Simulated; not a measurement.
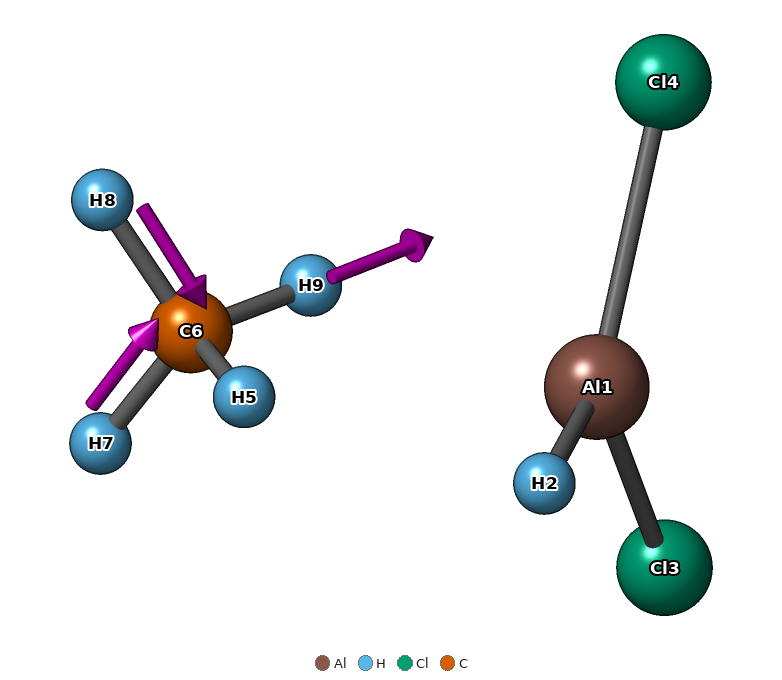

The arrows show one normal mode. Harmonic vibrations computed with RKS PBE0-D4/def2-TZVP at a stationary point of the same level. It is a saddle point of order 1.

Q: What kind of motion is it?

A: Mostly out-of-phase stretching of 3 C–H bonds.

Q: At what wavenumber does it lie?

A: 3153 cm⁻¹; it is mode 20 of 21 counted from the lowest.

Cost: a run of the PBE0-D4/def2-TZVP vibrational analysis behind this (9 atoms in its input) needed 92 s (wall time) on 4 threads of Arm Neoverse V1. The host was shared, and the program was a development build.
